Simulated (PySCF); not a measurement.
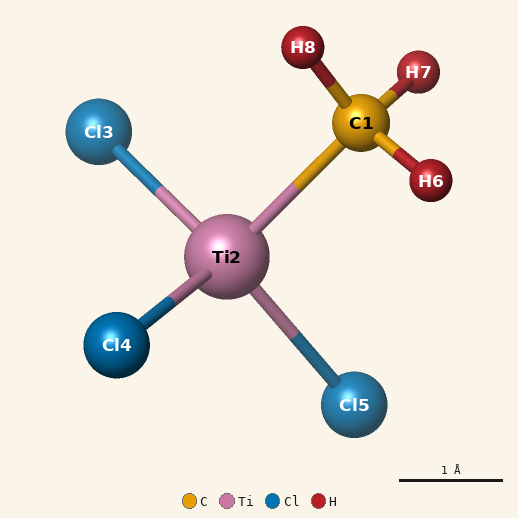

The atoms are numbered. The species is neutral and a spin singlet. Computed geometry: PBE0-D3(BJ)/def2-TZVP optimisation. No frequency run is at hand to confirm it as a minimum.

Give the bond lengths.

```tsv
bond	length (Å)
C1–Ti2	2.022
C1–H6	1.093
C1–H7	1.094
C1–H8	1.094
Ti2–Cl3	2.177
Ti2–Cl4	2.177
Ti2–Cl5	2.178
```

Timing: the PBE0-D3(BJ)/def2-TZVP geometry optimisation behind this (8 atoms in its input) took 3.7 min on one thread of Intel Xeon Platinum 8175M, with a peak memory of 0.82 GiB. The host was shared with other jobs, which can slow a run.
